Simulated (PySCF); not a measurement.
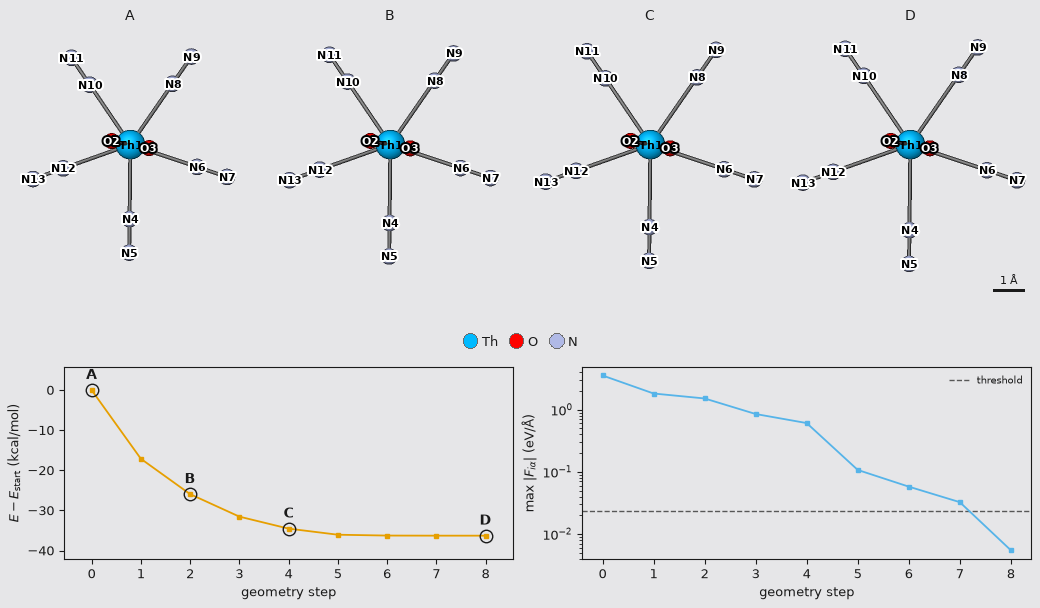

Frames of a relaxation of ThN₁₀O₂, marked on the history of the run. Style: ball-and-stick. Shown at a tilt.

All numbers below come from RKS BP86, Th Stuttgart RSC 1997 with ECP60, O def2-SVP, N def2-SVP; non-relativistic Hamiltonian with scalar-relativistic core potentials; density fitting in PySCF.

Input file:
```
mol = gto.M(atom='''
Th     0.00000    -0.00000    -0.00000
O      0.00000    -0.00000     1.83960
O     -0.00000     0.00000    -1.83960
N      2.46961    -0.00002    -0.00000
N      3.57961    -0.00003    -0.00000
N      0.76317     2.34874     0.00000
N      1.10619     3.40440     0.00000
N     -1.99795     1.45162     0.00000
N     -2.89595     2.10407     0.00000
N     -1.99797    -1.45159    -0.00000
N     -2.89598    -2.10402    -0.00000
N      0.76313    -2.34875    -0.00000
N      1.10613    -3.40442    -0.00000''',
    basis={'Th': 'Stuttgart RSC 1997', 'O': 'def2-SVP', 'N': 'def2-SVP'},
    ecp={'Th': 'Stuttgart RSC 1997'},
    charge=0, spin=0)
mf = dft.RKS(mol, xc='B88,P86')
mf.grids.atom_grid = (50, 194)  # f atoms: at least (60, 302), unpruned
mf = mf.density_fit()  # Th AutoAux, O def2-universal-JKFIT, N def2-universal-JKFIT
mf.conv_tol = 1e-08; mf.max_cycle = 55
mf.kernel(dm0)
# quasi-Newton relaxation in Cartesian coordinates to a largest gradient under 0.00045 Eh/bohr, steps kept in the point group
```

Launched with:
```bash
OMP_NUM_THREADS=4 python run.py
```

Describe the path.

Answer. The largest moves after the best rigid fit, 0.37 Å, are those of N5, N7, N9, N11 and N13. By element the largest moves are N 0.37 Å, O 0.09 Å. Th stays in place. Near-neighbour distances that change, for instance: Th1–N10 2.470 → 2.836 Å, Th1–O2 1.840 → 1.933 Å, N10–N11 1.110 → 1.114 Å. After 8 geometry steps the energy has fallen by 36.3 kcal/mol. The largest force component goes from 3.5 to 0.0055 eV/Å. From step 0 to 2: O and N atoms move most (0.13 Å), energy −25.9 kcal/mol. From step 2 to 4: N atoms move most (0.14 Å), energy −8.59 kcal/mol. From step 4 to 8: N atoms move most (0.10 Å), energy −1.76 kcal/mol.

```csv
step,"E − E(0), kcal/mol","largest force component, eV/Å"
0,0.00,3.5469
1,-17.12,1.8195
2,-25.94,1.5151
3,-31.54,0.8516
4,-34.53,0.6088
5,-36.05,0.1074
6,-36.26,0.0578
7,-36.28,0.0326
8,-36.29,0.0055
```

Time and hardware: the PySCF run behind this (13 atoms in its input) took 2.7 min on 4 threads of Arm Neoverse V1. The host was shared with other jobs.
